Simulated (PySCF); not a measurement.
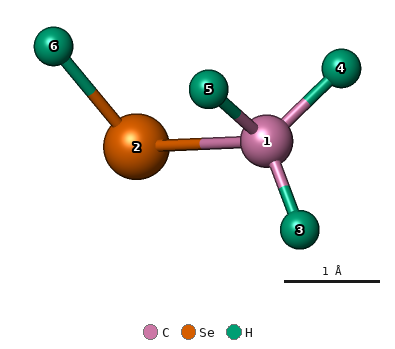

Figure 1. The structure (ball-and-stick view, seen at a tilt; atoms are numbered from 1 in the order of the input). Bond lengths as drawn: C–H 1.08 to 1.17 Å, C–Se 1.94 Å and H–Se 1.47 Å.

## Run report: CH4Se, NMR shielding calculation

- system: CH4Se (Methane selenol)
- method: GIAO KT2/pcSseg-1 NMR shielding, non-relativistic, gas phase (PySCF 2.14.0)

The geometry comes from this level: GFN2-xTB, MD frame at 8700 fs, 600 K. Figures and captions count atoms from 1; the log counts them from 0 in places.

### What the program printed
```
coarse grid: 22400 points
cycle   1  E = -2451.8012873385  dE = -1.017e+00  |g| = 4.827e-01  |ddm| = 2.131e+00
cycle   2  E = -2451.7763153592  dE =  2.497e-02  |g| = 4.089e-01  |ddm| = 6.273e-01
cycle   3  E = -2451.8077468356  dE = -3.143e-02  |g| = 2.287e-01  |ddm| = 5.423e-01
cycle   4  E = -2451.8225400702  dE = -1.479e-02  |g| = 2.788e-02  |ddm| = 2.343e-01
cycle   5  E = -2451.8228170801  dE = -2.770e-04  |g| = 1.211e-02  |ddm| = 5.877e-02
cycle   6  E = -2451.8228382106  dE = -2.113e-05  |g| = 1.451e-03  |ddm| = 1.212e-02
cycle   7  E = -2451.8228387804  dE = -5.697e-07  |g| = 3.597e-04  |ddm| = 2.228e-03
final grid: 45776 points
cycle   8  E = -2451.8228491854  dE =  2.372e-08  |g| = 4.715e-04  |ddm| = 1.199e-03
cycle   9  E = -2451.8228491269  dE =  5.850e-08  |g| = 6.600e-04  |ddm| = 1.494e-03
cycle  10  E = -2451.8228492616  dE = -1.347e-07  |g| = 5.793e-05  |ddm| = 8.391e-04
cycle  11  E = -2451.8228492623  dE = -7.240e-10  |g| = 1.616e-05  |ddm| = 5.103e-05
```

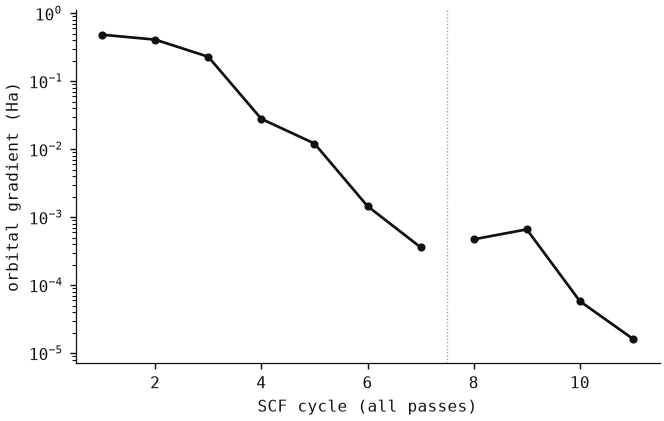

Figure 2. Convergence of the self-consistent field: orbital gradient against the SCF cycle. The dotted line marks the change from a coarse to the final integration grid. The first 7 cycles use a coarse grid, the final grid takes over at cycle 8, and the field converges after 11 cycles in all.

```
converged SCF energy = -2451.8228492623

GIAO shielding tensors (ppm)
atom      isotropic    diamagn.    paramagn.     s11        s22        s33       span
  0 C      182.235     269.744     -87.509    161.199    189.606    195.901     34.702
  1 Se    1837.427    2989.561   -1152.135   1487.994   1649.068   2375.218    887.224
  2 H       30.124      32.534      -2.411     24.099     27.603     38.670     14.570
  3 H       28.783      36.184      -7.402     21.538     27.137     37.673     16.136
  4 H       27.590      40.971     -13.381     19.810     26.352     36.608     16.798
  5 H       29.196      25.007       4.189     19.834     26.397     41.356     21.523
```

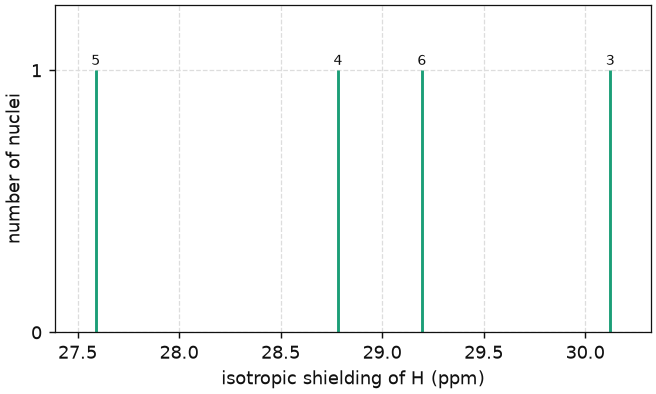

Figure 3. Isotropic shieldings of the hydrogen nuclei in this fixed geometry, labelled by atom number; shielding grows to the right, so chemical shift grows to the left. The least shielded is H5 (27.6 ppm), the most shielded H3 (30.1 ppm).

The run was set up as follows.

### Input file
```
{"job": {"kind": "nmr", "xc": "KT2", "basis": "pcSseg-1", "pop": false}, "charge": 0, "multiplicity": 1}
C     -0.816170    -5.890159     4.704522
Se    -2.325314    -6.902071     5.386234
H      0.060218    -5.784335     5.329542
H     -0.623488    -6.093135     3.620049
H     -1.322177    -4.841253     4.642575
H     -3.386997    -5.947954     5.017520
```

The first line tells a small driver script what to run in PySCF; the rest is the geometry in Å.

Launched with:
```bash
OMP_NUM_THREADS=1 python <driver script> task.json out
```

### Summary

| quantity | value |
| --- | --- |
| outcome | converged |
| total energy | −2451.822849 hartree |
| HOMO | −5.30 eV |
| LUMO | −0.73 eV |
| dipole moment | 1.50 D |
| isotropic shielding, C | 182.2 ppm |
| isotropic shielding, Se | 1837.4 ppm |
| isotropic shielding, H | 27.6 to 30.1 ppm |
| hardware | 1 CPU thread, shared host |
| wall time | 5.7 s |
| peak memory | 0.32 GiB |

### Notes

Spin–orbit coupling is left out, which matters for the heavy atoms.

Hardware used: one thread of Arm Neoverse N1. The machine was shared with other jobs.
